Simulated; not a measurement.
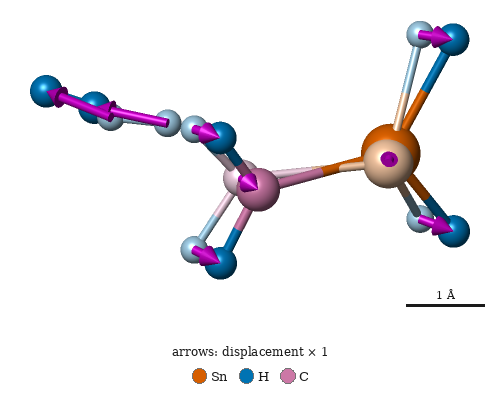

This is a relaxation of CH$_{6}$Sn (started from a transition state, displaced along its imaginary mode). The starting structure is drawn faded, the final one solid; purple arrows show the displacements, at their true length. The two geometries are superimposed by the best rigid fit.

The picture is a ball-and-stick view, seen at a tilt.

Method: RKS PBE0-D4/def2-TZVP.

Input file:
```yaml
crystal:
  periodic: [false, false, false]
  atoms:
    - {symbol: Sn, position_ang: [-0.619906, 1.410917, 0.364652]}
    - {symbol: H, position_ang: [0.137936, -1.465201, -0.158509]}
    - {symbol: C, position_ang: [0.685836, 0.156846, -0.288900]}
    - {symbol: H, position_ang: [0.414183, -2.139334, -0.322967]}
    - {symbol: H, position_ang: [-2.087344, 1.246420, -0.495955]}
    - {symbol: H, position_ang: [-0.997489, 1.079880, 1.998373]}
    - {symbol: H, position_ang: [1.589169, -0.199116, 0.267338]}
    - {symbol: H, position_ang: [0.877614, -0.090312, -1.364033]}
basis:
  gaussian: {orbitals: def2-TZVP}
hamiltonian: {xc: pbe0, dispersion: d4}
relax: {f_tol: 0.005, max_steps: 200}
```

Question: Atoms of which element are displaced furthest, and by how much?

Answer: Hydrogen: up to 1.06 Å, against 0.37 Å for carbon.

Question: What did the optimiser do to the structure, and how much energy did it gain?

Answer: After 12 accepted moves (14 points after the start) the energy has fallen by 0.781 eV. Largest force component: 2.8 eV/Å at the start, 0.0012 eV/Å at the end. The line search rejected the trial steps at points 8, 12 of the run, counted from 0. The atom that moves furthest after the best rigid fit is H4 (1.06 Å). By element the largest moves are H 1.06 Å, C 0.37 Å, Sn 0.26 Å. Some distances before and after: C3–H7 1.119 → 1.082 Å, Sn1–C3 1.925 → 1.948 Å, Sn1–H5 1.709 → 1.694 Å. Bond angles that change, for instance: C3–Sn1–H5 110.4° → 123.3°, H7–C3–H8 105.6° → 117.6°, H5–Sn1–H6 105.8° → 113.4°.

The PBE0-D4/def2-TZVP run behind this (8 atoms in its input) took 26 s of wall time on 2 threads (processor not recorded). The program was a development build.
